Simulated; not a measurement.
# Bands of CdF₂ along high-symmetry lines

A single layer of CdF₂ with a hexagonal cell, 1.4 Å from its lowest to its highest nuclei; a = 3.810 Å in the plane. These bands were taken from an LDA calculation by the program (a plane-wave cutoff of 420 eV and 6 × 6 × 1 k-points). Dots are the computed points. Zero is the top of the valence band.

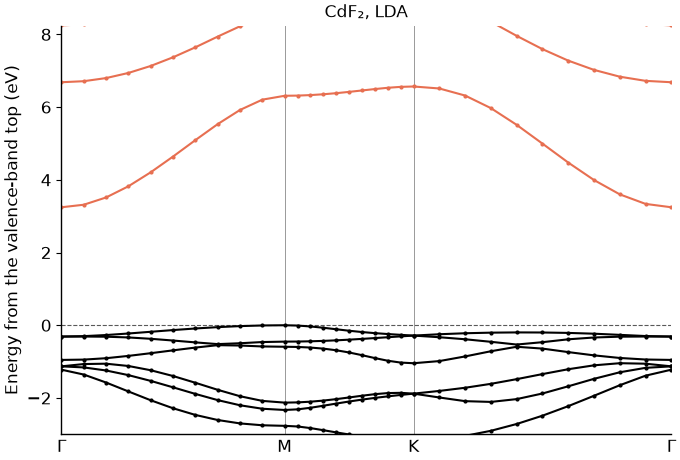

## Exercises

1. Where on the path does the valence band peak?
2. Where does the lowest empty state lie?
3. Is the gap on this path direct, and how large is it?

## Answers

1. At M.
2. At Γ.
3. Indirect, 3.25 eV; the smallest vertical gap is 3.56 eV.

Gaps from LDA tend to fall short of measured ones, often by a third or more. The run leaves out spin–orbit coupling, which splits some of these bands by up to a few tenths of an eV.

The run (SCF and bands, LDA, CdF2, 3 atoms, k-mesh 6×6×1, cutoff 420 eV) took 1.4 s on 8 threads of Arm Neoverse V1, shared host.
